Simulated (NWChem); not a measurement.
**CAM-B3LYP/SBKJC-VDZ (core potential) run of C4H8 (methylcyclopropane)**

What is the vertical ionisation energy of C4H8 (methylcyclopropane) at CAM-B3LYP/SBKJC-VDZ (core potential)? 

Program for the calculation: NWChem 7.3.0.

### Step 1. The system as given

C4H8: 12 atoms, total charge 0, spin state singlet. As SMILES, `CC1CC1`. Geometry: relaxed at PBE0-D4/def2-TZVP.

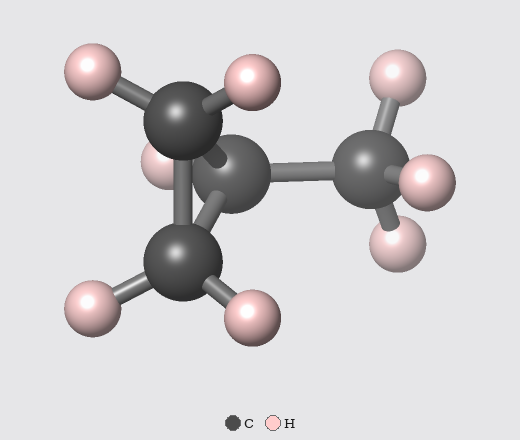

Viewed from a chosen angle; carbon dark grey, hydrogen pink.

### Step 2. A single-point energy at CAM-B3LYP/SBKJC-VDZ (core potential)

Input file c4h8.nw:

```
start c4h8
memory 2200 mb
charge 0
geometry noautosym nocenter noautoz
  C     -0.930100     1.036200    -0.440400
  C     -0.402900    -0.134500     0.337700
  C      1.045700    -0.195600     0.710600
  C      0.495500    -1.131900    -0.325100
  H     -1.829400     0.769600    -1.002800
  H     -1.181000     1.872900     0.217600
  H     -0.184100     1.390700    -1.157200
  H     -1.092100    -0.541300     1.071500
  H      1.317400    -0.603500     1.676300
  H      1.683100     0.612900     0.371600
  H      0.763100    -0.952500    -1.360100
  H      0.391900    -2.178100    -0.065700
end
basis spherical bse
  * library SBKJC-VDZ
end
ecp bse
  C library SBKJC-VDZ
end
dft
  xc xcamb88 1.00 lyp 0.81 vwn_5 0.19 hfexch 1.00
  cam 0.33 cam_alpha 0.19 cam_beta 0.46
  mult 1
  grid fine
  convergence energy 1e-08
  direct
  iterations 100
  mulliken
  noprint "final vectors analysis"
end
task dft
```

Started as:

```
$ nwchem c4h8.nw > c4h8.out
```

What it wrote:

```text
Northwest Computational Chemistry Package (NWChem) 7.3.0
             --------------------------------------------------------

           Job information
           ---------------

    nwchem branch   = 7.3.0
    use scalapack   = T
    input           = c4h8.nw
    prefix          = c4h8.
    data base       = ./c4h8.db
    status          = startup
    nproc           =        1

           Memory information
           ------------------

    heap     =     72089596 doubles =      550.0 Mbytes
    stack    =     72089601 doubles =      550.0 Mbytes
    global   =    144179200 doubles =     1100.0 Mbytes (distinct from heap & stack)
    total    =    288358397 doubles =     2200.0 Mbytes
    verify   = yes
    hardfail = no

           Directory information
           ---------------------

  0 permanent = .
  0 scratch   = .

[... 27 lines left out ...]
            Nuclear Dipole moment (a.u.)
[... 98 lines left out ...]
  convergence criterion.
[... 17 lines left out ...]
          Convergence on density requested:  1.00D-05
[... 27 lines left out ...]
          Spatial weights used:  Erf1
[... 3 lines left out ...]
          Convergence aids based upon iterative change in
[... 27 lines left out ...]
 Total energy =     -26.809165
[... 1 line left out ...]
 2-e energy   =      77.327552
[... 51 lines left out ...]
         Total DFT energy =      -27.248274042902
[... 1 line left out ...]
           Coulomb energy =       90.388579814475
[... 1 line left out ...]
 Nuclear repulsion energy =       70.447093557492
[... 29 lines left out ...]
 center of mass
 --------------
 x =   0.07976101 y =  -0.15963835 z =   0.10593749

 moments of inertia (a.u.)
 ------------------
         216.435121457140          87.721861886129         -44.792330673744
          87.721861886129         210.381702444159          17.574989490033
         -44.792330673744          17.574989490033         289.293991488987

     Multipole analysis of the density
     ---------------------------------

     L   x y z        total         alpha         beta         nuclear
     -   - - -        -----         -----         ----         -------
     0   0 0 0      0.000000    -12.000000    -12.000000     24.000000

     1   1 0 0     -0.063297     -0.694659     -0.694659      1.326021
[... 8 lines of this table left out ...]
     2   0 0 2    -19.256862    -31.085138    -31.085138     42.913415

 Task  times  cpu:        7.5s     wall:        7.5s
 Total times  cpu:        7.5s     wall:        7.5s
```

It took 8.1 s on 1 thread of AMD EPYC 9R45 (Zen 5), shared host; peak memory 0.12 GiB.

### Step 3. The doublet cation, same level

Input file c4h8.nw:

```
start c4h8
title "C4H8 CAM-B3LYP"
memory total 2200 mb
charge 1

geometry noautosym nocenter noautoz
  C    -0.930100    1.036200   -0.440400
  C    -0.402900   -0.134500    0.337700
  C     1.045700   -0.195600    0.710600
  C     0.495500   -1.131900   -0.325100
  H    -1.829400    0.769600   -1.002800
  H    -1.181000    1.872900    0.217600
  H    -0.184100    1.390700   -1.157200
  H    -1.092100   -0.541300    1.071500
  H     1.317400   -0.603500    1.676300
  H     1.683100    0.612900    0.371600
  H     0.763100   -0.952500   -1.360100
  H     0.391900   -2.178100   -0.065700
end

basis spherical bse
  * library SBKJC-VDZ
end

ecp bse
  C library SBKJC-VDZ
end

dft
  xc xcamb88 1.00 lyp 0.81 vwn_5 0.19 hfexch 1.00
  cam 0.33 cam_alpha 0.19 cam_beta 0.46
  mult 2
  grid fine
  convergence energy 1e-08
  direct
  iterations 100
  mulliken
  print low
end

task dft energy
```

Started as:

```
$ nwchem c4h8.nw > c4h8.out
```

What it wrote:

```text
Northwest Computational Chemistry Package (NWChem) 7.3.0
             --------------------------------------------------------

           Job information
           ---------------

    nwchem branch   = 7.3.0
    use scalapack   = T
    input           = c4h8.nw
    prefix          = c4h8.
    data base       = ./c4h8.db
    status          = startup
    nproc           =        1

           Memory information
           ------------------

    heap     =     72089596 doubles =      550.0 Mbytes
    stack    =     72089601 doubles =      550.0 Mbytes
    global   =    144179200 doubles =     1100.0 Mbytes (distinct from heap & stack)
    total    =    288358397 doubles =     2200.0 Mbytes
    verify   = yes
    hardfail = no

           Directory information
           ---------------------

  0 permanent = .
  0 scratch   = .

[... 30 lines left out ...]
            Nuclear Dipole moment (a.u.)
[... 121 lines left out ...]
   convergence    iter        energy       DeltaE   RMS-Dens  Diis-err    time
[... 13 lines left out ...]
         Total DFT energy =      -26.876996391875
      One electron energy =     -172.148639004332
           Coulomb energy =       84.293472588331
    Exchange-Corr. energy =       -9.468923533366
 Nuclear repulsion energy =       70.447093557492
[... 29 lines left out ...]
     -------------------------------------------
      Total Density - Lowdin Population Analysis
     -------------------------------------------

    Atom       Charge   Shell Charges
 -----------   ------   -------------------------------------------------------
    1 C    4     4.33   0.74  2.46  0.27  0.86
    2 C    4     4.03   0.73  2.34  0.24  0.72
    3 C    4     4.16   0.73  2.41  0.26  0.75
[... 8 lines of this table left out ...]
   12 H    1     0.78   0.44  0.34

     ------------------------------------------
      Spin Density - Lowdin Population Analysis
     ------------------------------------------

    Atom       Charge   Shell Charges
 -----------   ------   -------------------------------------------------------
    1 C    4     0.03  -0.00  0.03 -0.00 -0.00
    2 C    4     0.43   0.01  0.38  0.00  0.03
    3 C    4     0.19   0.00  0.17 -0.00  0.02
[... 8 lines of this table left out ...]
   12 H    1     0.02   0.01  0.01

     --------------------------
     Expectation value of S2:
     --------------------------
      <S2> =      0.7524 (Exact =     0.7500)

 Task  times  cpu:       17.2s     wall:       17.2s
 Total times  cpu:       17.2s     wall:       17.2s
```

It took 18 s on 1 thread of AMD EPYC 9R45 (Zen 5), shared host; peak memory 0.12 GiB.

### Step 4. What came out

Level: CAM-B3LYP/SBKJC-VDZ (core potential).

```
                                          quantity         value
                        singlet C4H8: total energy  -27.24827 Eh
                       singlet C4H8: dipole moment        0.18 D
                      doublet cation: total energy  -26.87700 Eh
                              doublet cation: ⟨S²⟩         0.752
vertical ionisation energy (to the doublet cation)     10.103 eV
```

**Reading.** The vertical ionisation energy comes to 10.10 eV (233 kcal/mol). Mulliken charges (singlet C4H8) run from -0.48 on C1 to +0.20 on H8; they depend strongly on the basis.
